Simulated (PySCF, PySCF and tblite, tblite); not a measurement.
# C₃H₅N₃Se: a path driven as rotation about a bond, and NMR exchange

How fast is rotation about a bond in C₃H₅N₃Se (`CNc1cnn[se]1`), and when do the exchanging lines merge?

Programs: PySCF 2.14.0 with density-fitted response routines of our own, and tblite 0.8.0. All values are computed, except where a source is named. Atoms count from 0 throughout.

## Step 1: The starting structure

12 atoms, charge 0, multiplicity 1; geometry from: force field or distance geometry start.

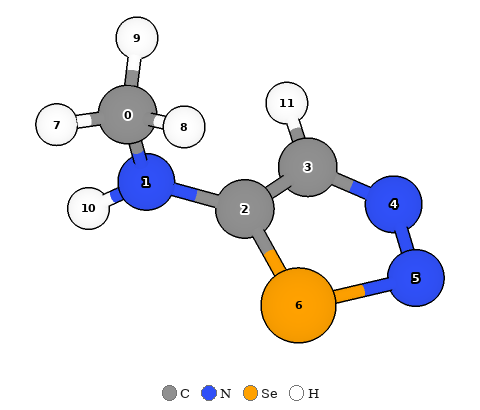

The starting geometry (carbon grey, nitrogen blue, selenium orange, hydrogen white), atoms numbered.

## Step 2: GFN2-xTB relaxation, start minimum

Job settings and geometry (Å):

```
{"job": {"xc": "GFN2-xTB", "basis": "xTB", "kind": "relax"}, "charge": 0, "multiplicity": 1}
C     -1.833900    -0.235400     0.306400
N     -0.829700     0.020500    -0.711200
C      0.560300    -0.106700    -0.337600
C      1.386700     0.862800     0.125800
N      2.609900     0.507500     0.403600
N      3.009800    -0.691800     0.210700
Se     1.422700    -1.593100    -0.467400
H     -2.776500    -0.619900    -0.106700
H     -1.409900    -1.016600     1.002700
H     -2.007100     0.702500     0.925500
H     -1.144900     0.274300    -1.667400
H      1.013700     1.895200     0.289600
```

Launch:

```console
$ OMP_NUM_THREADS=1 python ens_run.py task.json out
```

This one command runs the whole study; its stages follow in the order run.

The log of the run:

```text
step      E/eV     max force
  0    -566.85847    4.752
  1    -567.40023    1.966
  2    -567.52494    0.889
  3    -567.57705    0.538
  4    -567.59826    0.382
  5    -567.60701    0.213
  6    -567.61038    0.125
  7    -567.61171    0.105
  8    -567.61304    0.077
  9    -567.61387    0.079
 10    -567.61445    0.076
 11    -567.61528    0.094
 12    -567.61713    0.156
 13    -567.62109    0.323
 14    -567.62541    0.448
 15    -567.63554    0.381
 16    -567.66035    0.391
 17    -567.67439    0.462
 18    -567.56339    2.599
 19    -567.71401    0.561
 20    -567.72570    0.266
 21    -567.73510    0.408
 22    -567.73849    0.254
 23    -567.74879    0.232
 24    -567.75370    0.226
 25    -567.75953    0.226
 26    -567.76357    0.212
 27    -567.76958    0.192
 28    -567.77287    0.141
 29    -567.77501    0.118
 30    -567.77689    0.122
 31    -567.77937    0.142
 32    -567.78232    0.158
 33    -567.78635    0.213
 34    -567.79268    0.245
 35    -567.80347    0.357
 36    -567.81957    0.430
 37    -567.84030    0.401
 38    -567.85752    0.380
 39    -567.86578    0.630
 40    -567.87925    0.462
 41    -567.89731    0.500
 42    -567.92021    0.383
 43    -567.93359    0.503
 44    -567.94588    0.288
 45    -567.95488    0.216
 46    -567.96441    0.308
 47    -567.97139    0.315
 48    -567.98611    0.296
 49    -567.99828    0.300
 50    -568.01131    0.285
 51    -568.02038    0.366
 52    -568.02568    0.389
 53    -568.03446    0.275
 54    -568.04340    0.227
 55    -568.05560    0.245
 56    -568.06530    0.326
 57    -568.07294    0.223
 58    -568.08096    0.192
 59    -568.08557    0.203
 60    -568.08870    0.154
 61    -568.09080    0.134
 62    -568.09251    0.110
 63    -568.09380    0.091
 64    -568.09471    0.079
 65    -568.09524    0.066
 66    -568.09558    0.064
 67    -568.09599    0.053
 68    -568.09645    0.053
 69    -568.09680    0.049
 70    -568.09704    0.053
 71    -568.09729    0.050
 72    -568.09767    0.048
 73    -568.09805    0.050
 74    -568.09830    0.034
 75    -568.09840    0.026
 76    -568.09845    0.019
 77    -568.09850    0.018
 78    -568.09855    0.019
 79    -568.09859    0.019
 80    -568.09863    0.019
 81    -568.09870    0.021
 82    -568.09880    0.027
 83    -568.09893    0.035
 84    -568.09906    0.038
 85    -568.09921    0.032
 86    -568.09937    0.030
 87    -568.09951    0.028
 88    -568.09963    0.030
 89    -568.09978    0.035
 90    -568.09997    0.047
 91    -568.10022    0.053
 92    -568.10046    0.052
 93    -568.10069    0.052
 94    -568.10083    0.030
 95    -568.10097    0.026
 96    -568.10103    0.023
 97    -568.10107    0.013
 98    -568.10108    0.007
 99    -568.10109    0.002
```

Relaxing gained 1.243 eV and moved the atoms by 0.87 Å on average (rms).

## Step 3: Relaxed scan, rotation

Job settings and geometry (Å):

```
{"job": {"xc": "GFN2-xTB", "basis": "xTB", "coordinate": [["t", [3, 2, 1, 0], 0.25], ["t", [3, 2, 1, 10], 0.25], ["t", [6, 2, 1, 0], 0.25], ["t", [6, 2, 1, 10], 0.25]], "kind": "drive"}, "charge": 0, "multiplicity": 1}
C     -1.863658    -0.543227     0.191381
N     -0.828873     0.269775    -0.391546
C      0.474403     0.080081    -0.081005
C      1.528444     0.926301    -0.417396
N      2.729990     0.489930    -0.059796
N      2.839812    -0.589237     0.530031
Se     1.171194    -1.412892     0.797735
H     -2.816665    -0.302106    -0.274001
H     -1.634619    -1.595165     0.005094
H     -1.944240    -0.395761     1.275516
H     -1.085170     1.204677    -0.672514
H      1.430580     1.866937    -0.929526
```

The log of the run:

```text
point  coordinate     E/eV
  0     13.000     -568.07029
  1     28.000     -568.03115
  2     42.800     -567.95350
  3     57.900     -567.87015
  4     73.100     -567.80888
  5     88.400     -567.77900
  6    103.800     -567.78614
  7    119.100     -567.83046
  8    134.200     -567.90364
  9    149.100     -567.97646
 10    163.900     -568.02794
 11    178.700     -568.06815
```

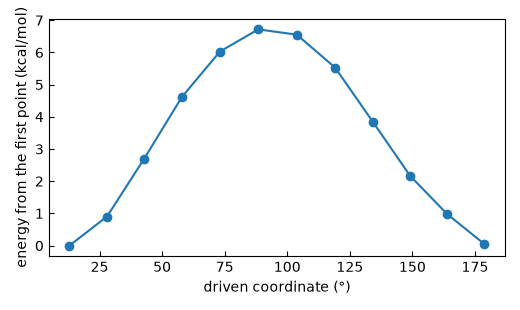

Energy along the scan.

## Step 4: Nudged elastic band, leg 1

The job, as its differences from that of step 3:

```diff
@@ -1,2 +1,2 @@
-{"job": {"xc": "GFN2-xTB", "basis": "xTB", "coordinate": [["t", [3, 2, 1, 0], 0.25], ["t", [3, 2, 1, 10], 0.25], ["t", [6, 2, 1, 0], 0.25], ["t", [6, 2, 1, 10], 0.25]], "kind": "drive"}, "charge": 0, "multiplicity": 1}
+{"job": {"xc": "GFN2-xTB", "basis": "xTB", "kind": "neb"}, "charge": 0, "multiplicity": 1}
 C     -1.863658    -0.543227     0.191381
```

The log of the run:

```text
image   E - E0 / eV
  0       0.0000
  1       0.0854
  2       0.2764
  3       0.3184
  4       0.1935
  5       0.0697
  6       0.0300
```

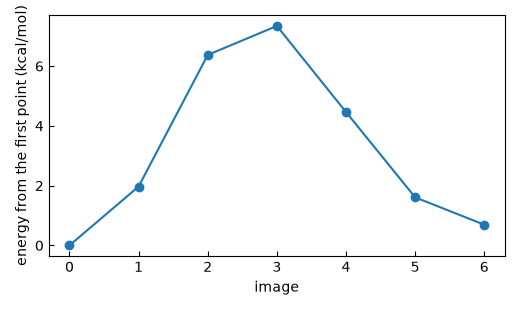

Energy along the band.

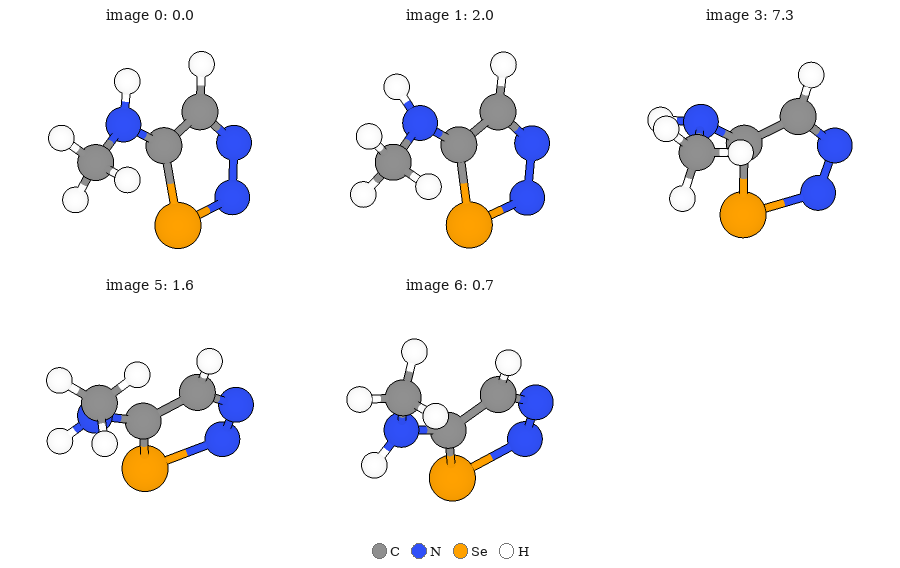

Images along the band, with energies in kcal/mol.

## Step 5: Saddle search, leg 1

Job settings and geometry (Å):

```
{"job": {"xc": "GFN2-xTB", "basis": "xTB", "kind": "saddle"}, "charge": 0, "multiplicity": 1}
C     -1.788914    -0.230696     0.307299
N     -0.830148     0.159714    -0.713878
C      0.494508    -0.021918    -0.354977
C      1.342508     0.984029     0.046225
N      2.570463     0.596487     0.403344
N      2.846513    -0.610427     0.350620
Se     1.445893    -1.660794    -0.225691
H     -2.783560     0.072270    -0.013554
H     -1.778718    -1.313842     0.496322
H     -1.543800     0.282859     1.236187
H     -1.054426    -0.283472    -1.599626
H      1.079682     2.025789     0.067731
```

The log of the run:

```text
step      E/eV     max force
  0    -567.78269   0.0344
  1    -567.77937   0.0899
  2    -567.78193   0.0255
  3    -567.78034   0.0474
  4    -567.77865   0.0772
  5    -567.77877   0.0358
  6    -567.77887   0.0022
lowest wavenumbers (cm-1): -90.4 144.5 185.4 271.2 317.7 385.6
```

Point group C1; 1 imaginary mode, 90i cm⁻¹, carried by C0, N1, H9, H8. Steps downhill from it reached both ends.

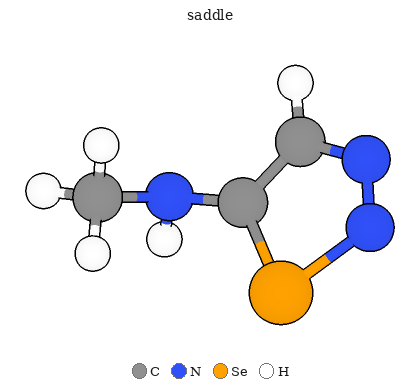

The saddle point.

## Step 6: Saddle search, other pyramid

Job settings and geometry (Å):

```
{"job": {"xc": "GFN2-xTB", "basis": "xTB", "kind": "saddle"}, "charge": 0, "multiplicity": 1}
C     -1.022121     0.889247    -1.942920
N     -0.840320     0.219425    -0.666594
C      0.484008     0.011298    -0.315475
C      1.383589     0.999281     0.004965
N      2.605705     0.578918     0.348800
N      2.828241    -0.639401     0.359614
Se     1.372868    -1.659576    -0.119611
H     -2.087511     0.985648    -2.139642
H     -0.556698     1.886005    -1.968027
H     -0.570122     0.276773    -2.722725
H     -1.361235     0.692009     0.066160
H      1.166579     2.051882    -0.010397
```

The log of the run:

```text
step      E/eV     max force
  0    -567.68577   0.6136
  1    -567.72884   0.1435
  2    -567.73036   0.0688
  3    -567.73067   0.0217
  4    -567.73082   0.0475
  5    -567.73092   0.0141
  6    -567.73094   0.0000
lowest wavenumbers (cm-1): -126.5 150.0 173.4 272.9 298.1 380.1
```

Point group C1; 1 imaginary mode, 126i cm⁻¹, carried by C0, N1, H9, H10. Steps downhill from it reached both ends.

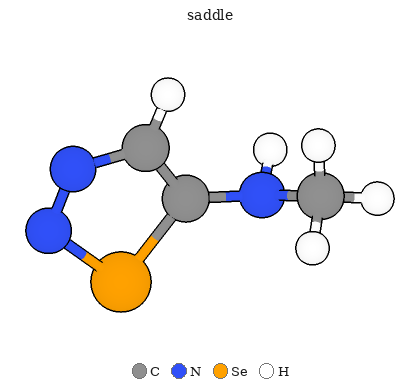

The saddle point.

## Step 7: Shieldings, start: PBE0/pcSseg-1 in chloroform

Job settings and geometry (Å):

```
{"job": {"kind": "nmr", "xc": "PBE0", "basis": "pcSseg-1", "solvent": "chloroform", "pop": false}, "charge": 0, "multiplicity": 1}
C     -1.863658    -0.543227     0.191381
N     -0.828873     0.269775    -0.391546
C      0.474403     0.080081    -0.081005
C      1.528444     0.926301    -0.417396
N      2.729990     0.489930    -0.059796
N      2.839812    -0.589237     0.530031
Se     1.171194    -1.412892     0.797735
H     -2.816665    -0.302106    -0.274001
H     -1.634619    -1.595165     0.005094
H     -1.944240    -0.395761     1.275516
H     -1.085170     1.204677    -0.672514
H      1.430580     1.866937    -0.929526
```

The log of the run:

```text
coarse grid: 50592 points
cycle   1  E = -2682.1627494584  dE =  2.742e-01  |g| = 7.315e-01  |ddm| = 3.646e+00
cycle   2  E = -2682.1483690461  dE =  1.438e-02  |g| = 5.858e-01  |ddm| = 7.423e-01
cycle   3  E = -2682.1817588624  dE = -3.339e-02  |g| = 2.465e-01  |ddm| = 6.673e-01
cycle   4  E = -2682.1954459814  dE = -1.369e-02  |g| = 7.663e-02  |ddm| = 2.900e-01
cycle   5  E = -2682.1967398629  dE = -1.294e-03  |g| = 1.974e-02  |ddm| = 7.808e-02
cycle   6  E = -2682.1968247861  dE = -8.492e-05  |g| = 7.549e-03  |ddm| = 2.182e-02
cycle   7  E = -2682.1968358502  dE = -1.106e-05  |g| = 2.209e-03  |ddm| = 6.532e-03
cycle   8  E = -2682.1968368078  dE = -9.576e-07  |g| = 4.839e-04  |ddm| = 1.650e-03
final grid: 106536 points
cycle   9  E = -2682.1968878341  dE =  2.634e-08  |g| = 7.140e-04  |ddm| = 1.487e-03
cycle  10  E = -2682.1968876220  dE =  2.121e-07  |g| = 1.228e-03  |ddm| = 1.422e-03
cycle  11  E = -2682.1968879343  dE = -3.122e-07  |g| = 1.637e-04  |ddm| = 9.404e-04
cycle  12  E = -2682.1968879395  dE = -5.250e-09  |g| = 2.557e-05  |ddm| = 1.220e-04
cycle  13  E = -2682.1968879396  dE = -1.273e-10  |g| = 8.054e-06  |ddm| = 3.095e-05
converged SCF energy = -2682.1968879396

GIAO shielding tensors (ppm)
atom      isotropic    diamagn.    paramagn.     s11        s22        s33       span
  0 C      145.328     245.535    -100.207    121.150    129.579    185.256     64.106
  1 N      169.636     324.858    -155.222     91.036    195.984    221.888    130.851
  2 C       -2.378     254.211    -256.589    -75.919    -11.801     80.585    156.504
  3 C       63.385     248.124    -184.739     28.937     73.909     87.311     58.374
  4 N     -216.459     326.702    -543.161   -602.446   -194.599    147.668    750.113
  5 N     -161.209     322.901    -484.110   -380.766   -129.843     26.981    407.747
  6 Se     589.207    2997.496   -2408.289   -496.365   1039.921   1224.066   1720.431
  7 H       28.031      27.560       0.471     23.081     26.000     35.010     11.929
  8 H       28.875      29.080      -0.205     24.636     27.913     34.075      9.440
  9 H       28.408      28.664      -0.256     24.855     25.778     34.593      9.738
 10 H       26.406      33.327      -6.921     17.361     26.824     35.034     17.673
 11 H       23.881      29.840      -5.959     20.835     22.908     27.901      7.066
```

Run time: 16 s. Hardware: 1 thread of AMD EPYC 7B13, shared host; peak memory 0.82 GiB.

This run: HOMO -6.39 eV, LUMO -1.00 eV; dipole 7.42 D.

## Step 8: Shieldings, saddle of leg 1: PBE0/pcSseg-1 in chloroform

Job settings and geometry (Å):

```
{"job": {"kind": "nmr", "xc": "PBE0", "basis": "pcSseg-1", "solvent": "chloroform", "pop": false}, "charge": 0, "multiplicity": 1}
C     -1.800920    -0.270862     0.306849
N     -0.840320     0.219425    -0.666594
C      0.484008     0.011298    -0.315475
C      1.383589     0.999281     0.004965
N      2.605705     0.578918     0.348800
N      2.828241    -0.639401     0.359614
Se     1.372868    -1.659576    -0.119611
H     -2.804398    -0.042127    -0.044948
H     -1.714523    -1.354342     0.478258
H     -1.629163     0.243585     1.252029
H     -1.051666    -0.138080    -1.593492
H      1.166579     2.051882    -0.010397
```

The log of the run:

```text
coarse grid: 50592 points
cycle   1  E = -2682.1448316290  dE =  2.327e-01  |g| = 7.463e-01  |ddm| = 3.643e+00
cycle   2  E = -2682.1285051148  dE =  1.633e-02  |g| = 6.141e-01  |ddm| = 7.771e-01
cycle   3  E = -2682.1674106251  dE = -3.891e-02  |g| = 2.412e-01  |ddm| = 7.068e-01
cycle   4  E = -2682.1802537477  dE = -1.284e-02  |g| = 7.495e-02  |ddm| = 2.934e-01
cycle   5  E = -2682.1815912719  dE = -1.338e-03  |g| = 1.532e-02  |ddm| = 7.914e-02
cycle   6  E = -2682.1816378452  dE = -4.657e-05  |g| = 5.985e-03  |ddm| = 1.786e-02
cycle   7  E = -2682.1816444608  dE = -6.616e-06  |g| = 2.777e-03  |ddm| = 6.685e-03
final grid: 106536 points
cycle   8  E = -2682.1816400191  dE =  5.200e-06  |g| = 5.536e-03  |ddm| = 6.087e-03
cycle   9  E = -2682.1816151121  dE =  2.491e-05  |g| = 1.176e-02  |ddm| = 1.313e-02
cycle  10  E = -2682.1816469036  dE = -3.179e-05  |g| = 6.115e-04  |ddm| = 9.140e-03
cycle  11  E = -2682.1816469802  dE = -7.658e-08  |g| = 5.357e-05  |ddm| = 5.101e-04
cycle  12  E = -2682.1816469807  dE = -5.748e-10  |g| = 2.457e-05  |ddm| = 6.921e-05
converged SCF energy = -2682.1816469807

GIAO shielding tensors (ppm)
atom      isotropic    diamagn.    paramagn.     s11        s22        s33       span
  0 C      139.505     245.859    -106.354    105.355    131.946    181.216     75.861
  1 N      209.786     321.161    -111.375    153.063    212.414    263.880    110.817
  2 C      -13.745     253.395    -267.140   -105.099      0.634     63.229    168.328
  3 C       44.319     247.912    -203.593    -16.059     61.831     87.184    103.243
  4 N     -241.556     326.115    -567.671   -679.739   -206.843    161.916    841.655
  5 N     -253.947     322.289    -576.236   -620.664   -200.729     59.553    680.217
  6 Se     322.450    2998.322   -2675.872  -1029.508    740.812   1256.045   2285.554
  7 H       28.265      28.076       0.189     24.002     25.842     34.951     10.949
  8 H       28.912      29.270      -0.358     24.374     28.272     34.090      9.716
  9 H       28.817      29.319      -0.502     24.818     27.198     34.435      9.617
 10 H       29.147      31.839      -2.693     21.044     27.627     38.769     17.725
 11 H       23.215      29.556      -6.341     19.871     21.024     28.750      8.879
```

It took 15 s on 1 thread of AMD EPYC 7B13, shared host; peak memory 0.91 GiB.

In short: HOMO -6.75 eV, LUMO -1.75 eV; dipole 5.61 D.

## Step 9: Shieldings, end: PBE0/pcSseg-1 in chloroform

Job settings and geometry (Å):

```
{"job": {"kind": "nmr", "xc": "PBE0", "basis": "pcSseg-1", "solvent": "chloroform", "pop": false}, "charge": 0, "multiplicity": 1}
C     -1.784099     0.150961     0.170678
N     -0.764322    -0.414959    -0.678770
C      0.552801    -0.288099    -0.386923
C      1.132316     0.541780     0.567790
N      2.461526     0.518107     0.589151
N      3.078550    -0.203575    -0.194956
Se     1.910497    -1.165855    -1.323851
H     -2.750571     0.026646    -0.312201
H     -1.813937    -0.324190     1.157583
H     -1.593700     1.216078     0.302396
H     -1.030882    -1.223122    -1.219252
H      0.606867     1.169977     1.262818
```

The log of the run:

```text
coarse grid: 50592 points
cycle   1  E = -2682.1629060725  dE =  2.610e-01  |g| = 7.283e-01  |ddm| = 3.639e+00
cycle   2  E = -2682.1498296658  dE =  1.308e-02  |g| = 5.761e-01  |ddm| = 7.136e-01
cycle   3  E = -2682.1825160046  dE = -3.269e-02  |g| = 2.363e-01  |ddm| = 6.482e-01
cycle   4  E = -2682.1950811889  dE = -1.257e-02  |g| = 7.226e-02  |ddm| = 2.822e-01
cycle   5  E = -2682.1962586849  dE = -1.177e-03  |g| = 1.741e-02  |ddm| = 7.508e-02
cycle   6  E = -2682.1963220975  dE = -6.341e-05  |g| = 7.290e-03  |ddm| = 1.929e-02
cycle   7  E = -2682.1963323708  dE = -1.027e-05  |g| = 2.329e-03  |ddm| = 6.552e-03
cycle   8  E = -2682.1963334484  dE = -1.078e-06  |g| = 4.810e-04  |ddm| = 1.782e-03
final grid: 106536 points
cycle   9  E = -2682.1963465899  dE =  3.968e-08  |g| = 7.290e-04  |ddm| = 1.186e-03
cycle  10  E = -2682.1963463388  dE =  2.510e-07  |g| = 1.306e-03  |ddm| = 1.519e-03
cycle  11  E = -2682.1963466952  dE = -3.563e-07  |g| = 1.589e-04  |ddm| = 1.008e-03
cycle  12  E = -2682.1963467000  dE = -4.793e-09  |g| = 2.427e-05  |ddm| = 1.166e-04
cycle  13  E = -2682.1963467001  dE = -1.505e-10  |g| = 8.409e-06  |ddm| = 3.119e-05
converged SCF energy = -2682.1963467001

GIAO shielding tensors (ppm)
atom      isotropic    diamagn.    paramagn.     s11        s22        s33       span
  0 C      152.189     245.789     -93.600    127.828    142.765    185.974     58.146
  1 N      174.758     325.004    -150.246    106.930    203.175    214.170    107.240
  2 C        0.108     252.122    -252.014    -73.211    -15.318     88.852    162.063
  3 C       65.375     248.626    -183.251     27.369     71.291     97.465     70.096
  4 N     -223.064     325.454    -548.518   -615.665   -193.133    139.606    755.271
  5 N     -166.136     320.398    -486.534   -376.516   -132.618     10.726    387.242
  6 Se     507.091    2997.199   -2490.107   -578.417    899.887   1199.804   1778.222
  7 H       28.380      27.674       0.705     23.602     26.588     34.949     11.347
  8 H       28.607      29.011      -0.404     24.388     26.265     35.168     10.780
  9 H       28.487      29.448      -0.961     24.731     26.571     34.160      9.429
 10 H       26.291      32.319      -6.027     15.377     29.020     34.477     19.101
 11 H       23.987      30.587      -6.600     20.886     22.660     28.415      7.529
```

Wall time 16 s (1 thread of AMD EPYC 7B13, shared host); peak memory 0.91 GiB.

This run: HOMO -6.46 eV, LUMO -1.06 eV; dipole 7.29 D.

## Step 10: Single-point energy: PBE0/pcSseg-1 in chloroform

Job settings and geometry (Å):

```
{"job": {"kind": "sp", "xc": "PBE0", "basis": "pcSseg-1", "solvent": "chloroform", "pop": false}, "charge": 0, "multiplicity": 1}
C     -1.030115     0.891739    -1.941104
N     -0.840869     0.207901    -0.670811
C      0.490138     0.060974    -0.276938
C      1.439016     1.021423    -0.003578
N      2.644286     0.548189     0.325821
N      2.802141    -0.682815     0.352519
Se     1.279524    -1.623076    -0.090509
H     -2.089285     0.864786    -2.190043
H     -0.689821     1.934828    -1.932979
H     -0.475822     0.351531    -2.708151
H     -1.404782     0.630639     0.059882
H      1.278572     2.085388    -0.029961
```

The log of the run:

```text
coarse grid: 50592 points
cycle   1  E = -2682.1415749016  dE =  2.390e-01  |g| = 7.486e-01  |ddm| = 3.634e+00
cycle   2  E = -2682.1296006003  dE =  1.197e-02  |g| = 6.045e-01  |ddm| = 7.764e-01
cycle   3  E = -2682.1663085778  dE = -3.671e-02  |g| = 2.275e-01  |ddm| = 6.623e-01
cycle   4  E = -2682.1772749502  dE = -1.097e-02  |g| = 7.702e-02  |ddm| = 2.786e-01
cycle   5  E = -2682.1787184596  dE = -1.444e-03  |g| = 1.463e-02  |ddm| = 7.995e-02
cycle   6  E = -2682.1787599593  dE = -4.150e-05  |g| = 6.289e-03  |ddm| = 1.720e-02
cycle   7  E = -2682.1787678060  dE = -7.847e-06  |g| = 2.583e-03  |ddm| = 6.796e-03
final grid: 106536 points
cycle   8  E = -2682.1787566719  dE =  4.025e-06  |g| = 4.992e-03  |ddm| = 5.618e-03
cycle   9  E = -2682.1787373961  dE =  1.928e-05  |g| = 1.046e-02  |ddm| = 1.144e-02
cycle  10  E = -2682.1787621478  dE = -2.475e-05  |g| = 6.364e-04  |ddm| = 7.972e-03
cycle  11  E = -2682.1787622302  dE = -8.238e-08  |g| = 6.350e-05  |ddm| = 5.429e-04
cycle  12  E = -2682.1787622310  dE = -7.831e-10  |g| = 2.687e-05  |ddm| = 7.640e-05
converged SCF energy = -2682.1787622310
```

It took 7.8 s on 1 thread of AMD EPYC 7B13, shared host; peak memory 0.68 GiB.

In short: HOMO -6.62 eV, LUMO -1.70 eV; dipole 5.31 D.

(Continued in part 2 of 2.)
